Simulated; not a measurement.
# Energy cuts through the bands of the MXene Hf₃C₂

The MXene sheet Hf₃C₂, without end groups, relaxed in the plane (a = 3.285 Å in the plane). On the left, the states along lines of the zone; on the right, cuts at fixed wave vector, each scaled to its own maximum. Computed with PBE (a plane-wave cutoff of 420 eV and 12 × 12 × 1 k-points). Zero is the Fermi level.

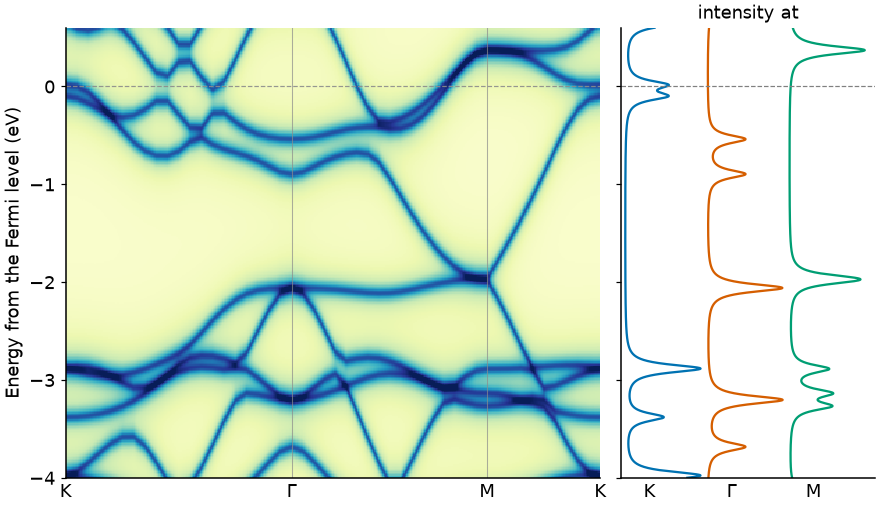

Bands cross the Fermi level on this path, so the sheet is a metal in this calculation. The curve at M has its uppermost filled peaks at −1.97, −2.89, −3.14 and −3.27 eV.

For this picture levels are drawn 100 meV wide (full width at half height), and joined by number between the computed points, so a crossing can look like a narrow gap; dark means much weight. Intensities here are pure spectral weight; light polarisation and matrix elements would change them. Photoemission itself sees only the part below zero. Spin–orbit coupling is left out; with Hf it would split and shift some states.

Cost of the run (SCF, states at listed k-points, fields at the nuclei and DOS, PBE, Hf3C2, 5 atoms, k-mesh 12×12×1, cutoff 420 eV): 11 s of wall time on 8 threads of Arm Neoverse N1, shared host.
